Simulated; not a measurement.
# Mo2N(OH)2 MXene monolayer in a perpendicular field

Wanted: the out-of-plane response of the Mo2N(OH)2 MXene monolayer. A positive field points along +c.

Method: plane-wave DFT, PBEsol-D3(BJ), built-in PAW (set soft_1); PAW set soft_1, in the first sound run; inputs show where later runs differ.

### Step 1. Starting point

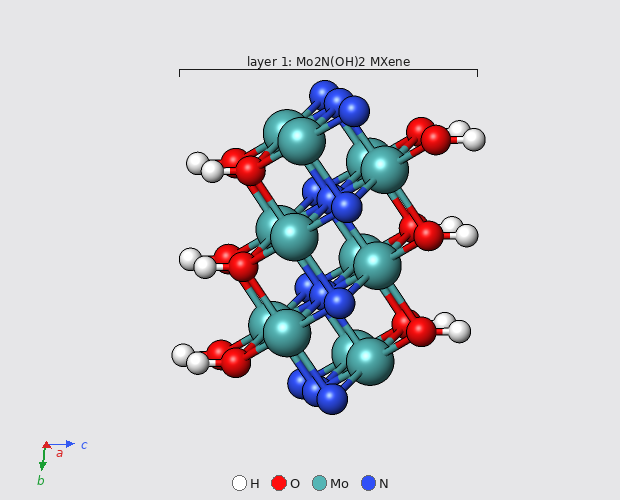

The starting structure, seen from the side, with the c axis across the page (hydrogen white, oxygen red, molybdenum teal, nitrogen blue). 2×3×1 cells are drawn. Some periodic images of atoms are drawn too.

The cell holds 7 atoms: 2 H, 2 O, 2 Mo and 1 N. Its edges and angles: a = 2.953 Å, b = 2.953 Å, c = 44.152 Å, α = 90.0°, β = 90.0°, γ = 120.0°. Vacuum lies along c.

Structure file:

```cif
data_structure
_symmetry_space_group_name_H-M 'P 1'
_symmetry_Int_Tables_number 1
_cell_length_a 2.9532
_cell_length_b 2.9532
_cell_length_c 44.1523
_cell_angle_alpha 90.000
_cell_angle_beta 90.000
_cell_angle_gamma 120.000
_cell_volume 333.49
loop_
_atom_site_label
_atom_site_type_symbol
_atom_site_fract_x
_atom_site_fract_y
_atom_site_fract_z
_atom_site_occupancy
H1 H 0.33333 0.66667 0.42580 1
O2 O 0.33333 0.66667 0.44799 1
Mo3 Mo 0.66667 0.33333 0.47361 1
N4 N 0.00000 0.00000 0.50000 1
Mo5 Mo 0.33333 0.66667 0.52639 1
O6 O 0.66667 0.33333 0.55201 1
H7 H 0.66667 0.33333 0.57420 1
```

### Step 2. Relaxing the slab

The starting cell is a guess, so the in-plane lattice and the atoms are relaxed first, with the slab cut off from its images along the normal.

File input.yaml:

```yaml
crystal:
  lattice:
    - [2.953236, 0.0, 0.0]
    - [-1.476618, 2.5575773994, 0.0]
    - [0.0, 0.0, 44.1523190102]
  atoms:
    - { symbol: H, position: [0.3333333333, 0.6666666667, 0.4257986992] }
    - { symbol: O, position: [0.3333333333, 0.6666666667, 0.4479945888] }
    - { symbol: Mo, position: [0.6666666667, 0.3333333333, 0.4736079945] }
    - { symbol: "N", position: [0.0, 0.0, 0.5] }
    - { symbol: Mo, position: [0.3333333333, 0.6666666667, 0.5263920055] }
    - { symbol: O, position: [0.6666666667, 0.3333333333, 0.5520054112] }
    - { symbol: H, position: [0.6666666667, 0.3333333333, 0.5742013008] }
  periodic: [true, true, false]
kpoints:
  mp_grid: { grid: [12, 12, 1] }
hamiltonian:
  xc: pbesol
  dispersion: d3bj
  pseudopotentials: { kind: paw, paw: { folder: soft_1 }, xc_functional: pbe }
scf:
  occupations: { method: fermi_dirac, width: 0.05 }
  convergence: { dr2_threshold: 1.0e-09 }
relax:
  f_tol: 0.004
  max_steps: 90
  cell: {}
output:
  write_potential: true
  write_density: true
  volumetric_format: npy
```

On the command line:

```console
> dft run input.yaml --threads 4 --pin off --max-ram 6144MiB --backend cpu --events-out ev --progress --plain --runs-dir out
```

Numbers of over 12 decimals in the logs are rounded to 6 here.

What it wrote:

```text
Warning: relax.cell: scf.convergence.dr2_threshold = 1e-9 eV is looser than the 2.55493787526e-10 eV advised for a relaxation that steers and ends on the stress (1e-10 eV for each atom of the cell: 7, times the square of relax.cell.stress_2d_tol = 0.05 N/m over 16.6 Å (the atoms' height at the walk's start and 5 Å past either face), 3.021e-2 GPa, over a crystal's default 0.05). What an SCF threshold leaves in a stress goes as its square root, and in the free energy as the threshold itself, and one threshold admits the most on a small cell: [figures from the program's tests cut] Set scf.convergence.dr2_threshold to 2.55493787526e-10 eV or tighter. [rest of the remark cut]
Engine: dft, aarch64-unknown-linux-gnu
Pseudopotentials: kind: paw
Pseudopotential: H, paw, valence charge 1, recommended cutoff 420 eV (normal), soft_1/H.paw
Pseudopotential: O, paw, valence charge 6, recommended cutoff 420 eV (normal), soft_1/O.paw
Pseudopotential: Mo, paw, valence charge 14, recommended cutoff 420 eV (normal), soft_1/Mo.paw
Pseudopotential: N, paw, valence charge 5, recommended cutoff 420 eV (normal), soft_1/N.paw
Functional definition: PBEsol
  exchange = pbesol_x
  correlation = pbesol_c
Crystal: 7 atoms, lattice volume = 333.488 Å³
Basis set: ecut = 420 eV, 6387 PW (Γ), exchange–correlation on 40×40×600 points (8 copies of the dense FFT grid, shifted against one another)
Bands: 31, of which v1, the nominal top of the filled ones, is band 24 counted from 1 (23 counted from 0)
Symmetry: 12 space group operations
Space group: P-3m1 (ITA 164), of the structure as read, at distance tolerance 6.9e-5 Å
k-points: 19 of 144
Non-local potential: H, projectors of the file, l = 0: 2, l = 1: 1
Non-local potential: O, projectors of the file, l = 0: 2, l = 1: 2, l = 2: 1
Non-local potential: Mo, projectors of the file, l = 0: 3, l = 1: 2, l = 2: 2, l = 3: 1
Non-local potential: N, projectors of the file, l = 0: 2, l = 1: 2, l = 2: 1
PAW form: soft (Blöchl's): semilocal exchange-correlation on the pseudo side does not see the compensation charge
PAW frozen core: O, regenerated for the run's functional, and the local potential with it (the file was generated under x = pbe(κ = 0.804, μ = 0.219515), c = pbe(β = 0.066725))
PAW frozen core: Mo, regenerated for the run's functional, and the local potential with it (the file was generated under x = pbe(κ = 0.804, μ = 0.219515), c = pbe(β = 0.066725))
PAW frozen core: N, regenerated for the run's functional, and the local potential with it (the file was generated under x = pbe(κ = 0.804, μ = 0.219515), c = pbe(β = 0.066725))
PAW one-centre angular grid: H, 110 points (default); XC on 64 Gauss nodes
PAW one-centre angular grid: O, 110 points (default); XC on 64 Gauss nodes
PAW one-centre angular grid: Mo, 590 points (default); XC on 64 Gauss nodes
PAW one-centre angular grid: N, 110 points (default); XC on 64 Gauss nodes
Initial density: superposition of atomic densities (neutral atoms: chi_scale 0, normalization atom)
Initial wavefunctions: pseudopotential atomic-orbital guess
Functional: x = pbesol(κ = 0.804, μ = 0.123457), c = pbesol(β = 0.046)
SCF iter   1: F=—  HF=-11332.831475 eV  |F-HF|=—  |Δ(HF+E_count)|=         —  Δρ=8.02e-2  dr2=2.89e1  ethr=3.10e-3  ⟨swp⟩=18.1  Hψ=5157  notcnv=0  defer=1
preconditioner: auto → LDOS  [metal: Δε(μ)=0.071 eV  Ē_g=11.381 eV  σ=0.050 eV  W_gap=0.32  n_scr=26 (ndim 8)  ℏωp=10.6 eV  f_vac=0.792  D(μ)=4.46/eV (n_scr^D=20)  β→1.0]
SCF iter   2: F=—  HF=-11335.008931 eV  |F-HF|=—  |Δ(HF+E_count)|=    2.18e0  Δρ=7.52e-2  dr2=6.65e2  ethr=3.10e-3  ⟨swp⟩=12.8  Hψ=7883  notcnv=0  defer=16  recentre
automatic band count: the SCF goes on with 38 bands, as 31 were too few: the levels above may hold too much charge
SCF iter   3: F=—  HF=-11327.774470 eV  |F-HF|=—  |Δ(HF+E_count)|=    7.23e0  Δρ=4.00e-2  dr2=8.73e0  ethr=3.10e-3  ⟨swp⟩=8.9  Hψ=2926  notcnv=0  defer=107
SCF iter   4: F=—  HF=-11326.470242 eV  |F-HF|=—  |Δ(HF+E_count)|=    1.30e0  Δρ=1.07e-2  dr2=2.14e0  ethr=3.10e-3  ⟨swp⟩=10.3  Hψ=2761  notcnv=0  defer=108
SCF iter   5: F=—  HF=-11326.825207 eV  |F-HF|=—  |Δ(HF+E_count)|=   3.55e-1  Δρ=3.12e-3  dr2=1.81e0  ethr=3.10e-3  ⟨swp⟩=6.4  Hψ=1606  notcnv=0  defer=97
SCF iter   6: F=—  HF=-11326.621667 eV  |F-HF|=—  |Δ(HF+E_count)|=   2.04e-1  Δρ=2.50e-3  dr2=1.36e0  ethr=3.10e-3  ⟨swp⟩=3.6  Hψ=913  notcnv=0  defer=78
SCF iter   7: F=—  HF=-11326.271392 eV  |F-HF|=—  |Δ(HF+E_count)|=   3.50e-1  Δρ=3.10e-3  dr2=7.53e-1  ethr=2.89e-3  ⟨swp⟩=4.3  Hψ=973  notcnv=0  defer=82
SCF iter   8: F=—  HF=-11327.165227 eV  |F-HF|=—  |Δ(HF+E_count)|=   8.94e-1  Δρ=2.64e-3  dr2=2.07e0  ethr=1.60e-3  ⟨swp⟩=5.8  Hψ=1203  notcnv=0  defer=87  recentre
SCF iter   9: F=—  HF=-11327.367145 eV  |F-HF|=—  |Δ(HF+E_count)|=   2.02e-1  Δρ=2.97e-3  dr2=2.36e0  ethr=1.60e-3  ⟨swp⟩=3.4  Hψ=914  notcnv=0  defer=85
SCF iter  10: F=—  HF=-11326.387154 eV  |F-HF|=—  |Δ(HF+E_count)|=   9.80e-1  Δρ=2.65e-3  dr2=8.66e-1  ethr=1.60e-3  ⟨swp⟩=4.9  Hψ=1167  notcnv=0  defer=94
SCF iter  11: F=—  HF=-11325.830507 eV  |F-HF|=—  |Δ(HF+E_count)|=   5.57e-1  Δρ=3.93e-3  dr2=9.62e-1  ethr=1.60e-3  ⟨swp⟩=7.9  Hψ=1726  notcnv=0  defer=93
SCF iter  12: F=—  HF=-11325.774390 eV  |F-HF|=—  |Δ(HF+E_count)|=   5.61e-2  Δρ=2.04e-3  dr2=1.44e-2  ethr=1.60e-3  ⟨swp⟩=5.1  Hψ=1213  notcnv=0  defer=79
SCF iter  13: F=—  HF=-11325.778448 eV  |F-HF|=—  |Δ(HF+E_count)|=   4.06e-3  Δρ=8.86e-4  dr2=1.10e-2  ethr=3.05e-5  ⟨swp⟩=4.7  Hψ=1635  notcnv=0  defer=89
SCF iter  14: F=—  HF=-11325.778368 eV  |F-HF|=—  |Δ(HF+E_count)|=   7.96e-5  Δρ=3.12e-4  dr2=9.74e-4  ethr=2.34e-5  ⟨swp⟩=2.7  Hψ=881  notcnv=0  defer=87
SCF iter  15: F=—  HF=-11325.778674 eV  |F-HF|=—  |Δ(HF+E_count)|=   3.06e-4  Δρ=1.59e-4  dr2=5.92e-4  ethr=2.07e-6  ⟨swp⟩=4.4  Hψ=1405  notcnv=0  defer=87
SCF iter  16: F=—  HF=-11325.778682 eV  |F-HF|=—  |Δ(HF+E_count)|=   7.71e-6  Δρ=4.13e-5  dr2=3.02e-5  ethr=1.26e-6  ⟨swp⟩=2.9  Hψ=957  notcnv=0  defer=86
SCF iter  17: F=—  HF=-11325.778670 eV  |F-HF|=—  |Δ(HF+E_count)|=   1.22e-5  Δρ=1.70e-5  dr2=6.63e-7  ethr=6.42e-8  ⟨swp⟩=3.5  Hψ=1419  notcnv=0  defer=85
SCF iter  18: F=—  HF=-11325.778640 eV  |F-HF|=—  |Δ(HF+E_count)|=   3.02e-5  Δρ=3.40e-6  dr2=8.84e-8  ethr=1.41e-9  ⟨swp⟩=3.9  Hψ=1612  notcnv=0  defer=84
SCF iter  19: F=—  HF=-11325.778640 eV  |F-HF|=—  |Δ(HF+E_count)|=   1.18e-7  Δρ=1.01e-6  dr2=6.42e-9  ethr=1.88e-10  ⟨swp⟩=3.0  Hψ=998  notcnv=0  defer=84
SCF iter  20: F=-11325.778640 eV  HF=-11325.778640 eV  |F-HF|=1.10e-9  |Δ(HF+E_count)|=   1.57e-8  Δρ=2.34e-7  dr2=3.66e-10  ethr=2.13e-12  ⟨swp⟩=11.2  Hψ=5903  notcnv=0
[...]
[... from here on, the SCF cycles and remarks between the steps are left out ...]
relax step   4: F+E_penalty+E_count = -11327.68822689 eV  Δ(F+E_penalty+E_count) = -3.553e-1 eV  max|allowed force component| = 4.733e-1 eV/Å  Δτ_max = 0.1920 Å  P = -3.864 N/m  Ω = 299.012 Å³  energy of the carried Pulay correction = +1.785e-2 eV  fix = [c, alpha, beta]  reactions: c -0.000 N/m  (13 SCF iters, accepted)
relax step   5: F+E_penalty+E_count = -11327.70399382 eV  Δ(F+E_penalty+E_count) = -1.577e-2 eV  max|allowed force component| = 2.637e-1 eV/Å  Δτ_max = 0.0038 Å  P = -1.613 N/m  Ω = 296.261 Å³  energy of the carried Pulay correction = +1.936e-2 eV  fix = [c, alpha, beta]  reactions: c -0.000 N/m  (10 SCF iters, accepted)
relax step   6: F+E_penalty+E_count = -11327.70956922 eV  Δ(F+E_penalty+E_count) = -5.575e-3 eV  max|allowed force component| = 4.723e-3 eV/Å  Δτ_max = 0.0165 Å  P = -0.024 N/m  Ω = 295.093 Å³  energy of the carried Pulay correction = +2.001e-2 eV  fix = [c, alpha, beta]  reactions: c -0.000 N/m  (11 SCF iters, accepted)
relax step   7: F+E_penalty+E_count = -11327.70958739 eV  Δ(F+E_penalty+E_count) = -1.817e-5 eV  max|allowed force component| = 1.715e-3 eV/Å  Δτ_max = 0.0002 Å  P = -0.003 N/m  Ω = 295.062 Å³  energy of the carried Pulay correction = +2.002e-2 eV  fix = [c, alpha, beta]  reactions: c -0.000 N/m  (6 SCF iters, accepted)
relax step   8: F+E_penalty+E_count = -11327.69910716 eV  Δ(F+E_penalty+E_count) = +1.048e-2 eV  max|allowed force component| = 2.649e-3 eV/Å  Δτ_max = 0.0000 Å  P = -0.306 N/m  Ω = 295.062 Å³  fix = [c, alpha, beta]  reactions: c -0.000 N/m  stress off target by 3.06e-1 N/m on what of the cell is left free  SCF on the basis re-selected at this cell (its energy is not comparable with the rows above)  (6 SCF iters)
relax step   9: F+E_penalty+E_count = -11327.69946892 eV  Δ(F+E_penalty+E_count) = -3.618e-4 eV  max|allowed force component| = 4.834e-3 eV/Å  Δτ_max = 0.0016 Å  P = +0.033 N/m  Ω = 294.587 Å³  energy of the carried Pulay correction = +2.739e-4 eV  fix = [c, alpha, beta]  reactions: c +0.000 N/m  (8 SCF iters, accepted)
relax step  10: F+E_penalty+E_count = -11327.69943941 eV  Δ(F+E_penalty+E_count) = +2.950e-5 eV  max|allowed force component| = 2.782e-4 eV/Å  Δτ_max = 0.0004 Å  P = +0.001 N/m  Ω = 294.644 Å³  energy of the carried Pulay correction = +2.416e-4 eV  fix = [c, alpha, beta]  reactions: c +0.000 N/m  (6 SCF iters, accepted)
iter 1 solved again at ethr=1.01e-7 eV; its pass at ethr=3.10e-3 eV (dr2=4.73e-5 eV) is discarded
SCF iter   1: F=—  HF=-11327.699222 eV  |F-HF|=—  |Δ(HF+E_count)|=         —  Δρ=3.95e-6  dr2=6.48e-9  ethr=1.01e-7  ⟨swp⟩=7.5  Hψ=9429  notcnv=0
eigensolver tolerance schedule: the retry pair's looser diagonalisation over-reported the residual by 7289.82 of it (diagonalisation noise at 0.31 of the residual, at the tolerance the schedule requests for it); recorded, not acted on — ethr = c·dr2/N_el stays at c = 1.0e-1
preconditioner: auto → LDOS  [metal: Δε(μ)=0.028 eV  Ē_g=12.698 eV  σ=0.050 eV  W_gap=0.14  n_scr=28 (ndim 8)  ℏωp=12.0 eV  f_vac=0.770  D(μ)=2.99/eV (n_scr^D=18)  β→1.0]
SCF iter   2: F=—  HF=-11327.699226 eV  |F-HF|=—  |Δ(HF+E_count)|=   3.70e-6  Δρ=1.28e-6  dr2=4.18e-9  ethr=1.38e-11  ⟨swp⟩=6.3  Hψ=2560  notcnv=0
SCF iter   3: F=-11327.699226 eV  HF=-11327.699226 eV  |F-HF|=1.44e-9  |Δ(HF+E_count)|=  3.75e-10  Δρ=4.65e-7  dr2=6.75e-10  ethr=2.13e-12  ⟨swp⟩=20.1  Hψ=7390  notcnv=0
SCF 11 converged in 3 iterations: F = -11327.699226 eV  dr2 = 6.75e-10
relax step  11: F+E_penalty+E_count = -11327.69922618 eV  Δ(F+E_penalty+E_count) = +2.132e-4 eV  max|allowed force component| = 3.380e-4 eV/Å  Δτ_max = 0.0000 Å  P = -0.004 N/m  Ω = 294.644 Å³  fix = [c, alpha, beta]  reactions: c -0.000 N/m  stress off target by 3.75e-3 N/m on what of the cell is left free  SCF on the basis re-selected at this cell (its energy is not comparable with the rows above)  (3 SCF iters)
basis re-selected at this cell: Δ(F+E_penalty+E_count) = +2.132e-4 eV, ΔP = -0.005 N/m vs the last step (what re-selecting the basis moved, of the pressure what is left beyond the Pulay correction that the steps carried, after the strain that the cell walked since its last selection, with what the two solves' SCF thresholds leave and, on support functions, any second-order correction that the steps lacked; it is no m [...]
WARN: The output density's exchange-correlation potential varies sharply where the density is thin. Do not read a vacuum level from v_tot or v_xc, or from such a field of the output density. On a cell that repeats whose density bears no net charge and no dipole along the vacuum's axis use v_es (v_loc + v_h of the components); under efield.dipole_correction with no amplitude use v_es + v_field, which holds any externa [...]
SCF converged after 3 iterations
Free energy (F): -11327.699226 eV
Harris-Foulkes:  -11327.699226 eV  (|F-HF|=1.44e-9)
Internal energy: -11327.675818 eV  (E = F + TS)
E sigma→0 (E₀):  -11327.687522 eV
Entropy (-TS):   -0.023408 eV (-3.344 meV/atom)
Fermi energy:    -2.622910 eV
--- Per-component energies (eV) ---
  E_band       = -1073.458253
  E_kinetic    = 1343.436932
  E_local      = -263026.567092  (includes V_loc(G=0)·N_el)
  E_nonlocal   = 444.645897
  E_hartree    = 130656.629235
  E_xc         = -567.772952
  E_vxc        = -717.194493  (∫ρ·V_xc dr)
  E_paw        = -6748.038585  (= ΣΔE_a)
  E_vpaw       = -431.040879  (= ΣTr[D̂ρ^β])
  E_aug_tail   = 0.000609  (compensation charges beyond the density's cutoff)
  E_ewald      = 126570.694232
  E_disp       = -1.221368  (pairwise vdW)
  E_core_change = 0.517275  (= ΣΔE_core)
  E_smearing   = -0.023408  (= −TS)
  E_closure    = 0.000000  (closes the sum)
  Σ components = -11327.699226   (vs F -11327.699226, Δ=0.00e0)
--- Forces (eV/Å), atoms counted from 1 ---
  atom   1  H     -0.00000000     0.00000000    -0.00024182
  atom   2  O      0.00000000     0.00000000     0.00033796
  atom   3  Mo     0.00000000     0.00000000    -0.00009720
  atom   4  N      0.00000000     0.00000000     0.00000000
  atom   5  Mo     0.00000000    -0.00000000     0.00009720
  atom   6  O     -0.00000000    -0.00000000    -0.00033796
  atom   7  H     -0.00000000    -0.00000000     0.00024182
  max |Σ_I F_I| component: 4.51e-17 eV/Å
--- 2D stress c σ (N/m, compression-positive) ---
       -0.003752      -0.000000      -0.000000
        0.000000      -0.003752       0.000000
       -0.000000       0.000000      -0.000000
  P = ½ c Tr σ = -0.0038 N/m
--- Band table (eV; the first three rows and the last of 19) ---
  k-point 0: bands = [... 20 lower, -6.0657, -4.1459, -4.0441, -4.0441, -2.9766, -2.9766, -2.8107, -2.7795, ... 10 higher]
  k-point 1: bands = [... 20 lower, -6.2307, -4.4580, -3.9056, -3.8797, -3.1238, -2.8289, -2.7008, -2.6068, ... 10 higher]
  k-point 2: bands = [... 20 lower, -6.2007, -4.9383, -3.7439, -3.3920, -3.3888, -2.4316, -2.3031, -2.1092, ... 10 higher]
  k-point 18: bands = [... 20 lower, -3.7581, -3.1888, -3.1888, -2.8565, -1.5458, -1.5458, 0.1570, 0.1570, ... 10 higher]
  the weakly bound empty levels are not read free of the cell's end (no_gap_told)
--- Relaxed structure (9 steps of the walk, 9 accepted, 2 SCFs on fresh bases) ---
  F+E_penalty+E_count = -11327.69922618 eV   max|allowed force component| = 3.380e-4 eV/Å   (the final SCF, on the basis selected at the relaxed cell)
  cell:  # Å, volume = 294.6436 Å³
    - [2.775917, 0, 0]
    - [-1.387958, 2.404014, 0]
    - [0, 0, 44.1523190102]
  atoms:
    - { symbol: H, position: [0.333333, 0.666667, 0.413090] }
    - { symbol: O, position: [0.333333, 0.666667, 0.435357] }
    - { symbol: Mo, position: [0.666667, 0.333333, 0.467408] }
    - { symbol: N, position: [0, 0, 0.500000] }
    - { symbol: Mo, position: [0.333333, 0.666667, 0.532592] }
    - { symbol: O, position: [0.666667, 0.333333, 0.564643] }
    - { symbol: H, position: [0.666667, 0.333333, 0.586910] }
```

It took 38 s on 4 threads of Arm Neoverse V2, shared host; peak memory 0.76 GiB.

The steps of the relaxation:

| step | energy less that of the first step (eV) | largest force component (eV/Å) | volume (Å³) |
| --- | --- | --- | --- |
| 1 | 0.0000 | 2.6782 | 333.49 |
| 2 | -0.9584 | 1.3145 | 335.00 |
| 3 | -1.5543 | 0.6959 | 320.65 |
| 4 | -1.9096 | 0.4733 | 299.01 |
| 5 | -1.9254 | 0.2637 | 296.26 |
| 6 | -1.9309 | 0.0047 | 295.09 |
| 7 | -1.9309 | 0.0017 | 295.06 |
| 8* | -1.9205 | 0.0026 | 295.06 |
| 9 | -1.9208 | 0.0048 | 294.59 |
| 10 | -1.9208 | 0.0003 | 294.64 |
| 11* | -1.9206 | 0.0003 | 294.64 |

Relaxation steps marked * repeat the geometry before them on a plane-wave basis chosen anew for their cell, so energy and pressure can jump there.

The run keeps the 12 symmetry operations that it works with, so distortions that break them were not tested.

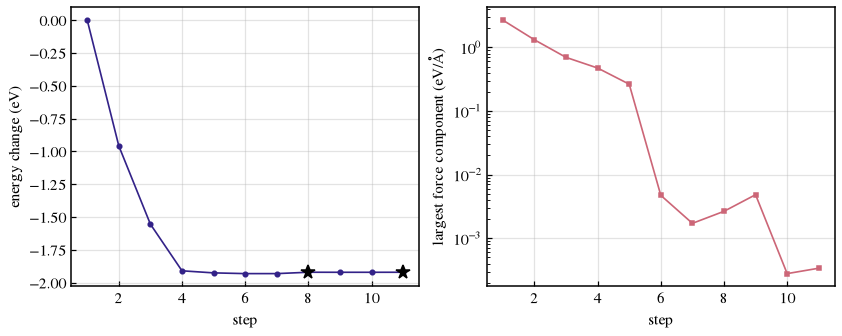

Energy and largest force along the relaxation. Stars mark steps on a basis chosen anew.

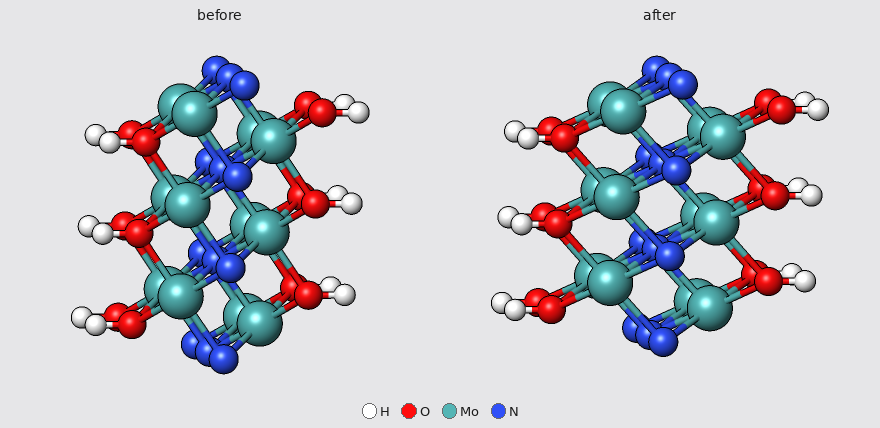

Before and after, at one scale.

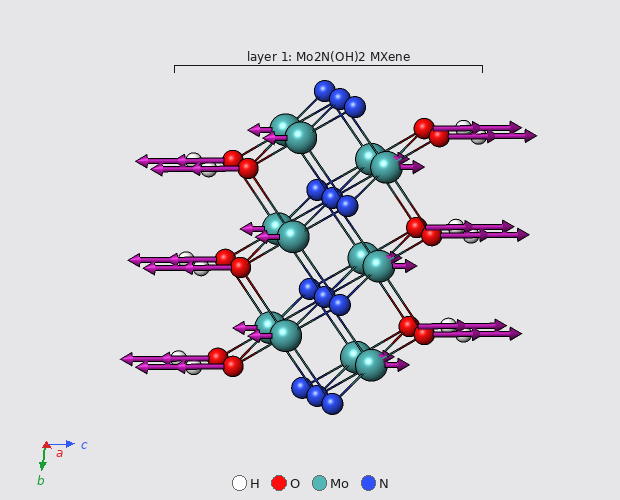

Displacements in the relaxation, exaggerated, measured against the changing cell; the longest in the cell stands for 0.56 Å. 2×3×1 cells are drawn. Some periodic images of atoms are drawn too.

| cell as run | before | after | change |
| --- | --- | --- | --- |
| a (Å) | 2.953 | 2.776 | -6.0 % |
| b (Å) | 2.953 | 2.776 | -6.0 % |

The atoms that moved most (Å, along periodic axes as changes of fractional coordinates times the final cell, across vacuum about the mean position):

| atom | dx | dy | dz | length |
| --- | --- | --- | --- | --- |
| H7 | 0.000 | 0.000 | 0.561 | 0.561 |
| H1 | 0.000 | 0.000 | -0.561 | 0.561 |
| O6 | 0.000 | 0.000 | 0.558 | 0.558 |
| O2 | 0.000 | 0.000 | -0.558 | 0.558 |
| Mo5 | 0.000 | 0.000 | 0.274 | 0.274 |
| Mo3 | 0.000 | 0.000 | -0.274 | 0.274 |

This step gave:

```
energy at zero smearing : -11327.6875 eV
```

The lattice constant a goes from 2.953 to 2.776 Å.

(Continued in part 2 of 4.)

[Logs are printed without paths, hosts, clocks, repeated set-up lines and the standing remarks that a program may print on its own settings, such as how far it seeks lower states.]

[Hosts, paths, dates, database ids (printed as entryN), source tags and the programs' standing remarks are cut or masked in the printed files.]

[Maps of the electrostatic potential energy from the program leave out the sawtooth potential of an applied field or a dipole correction, so their vacuum need not be flat; planar profiles and work functions include it.]
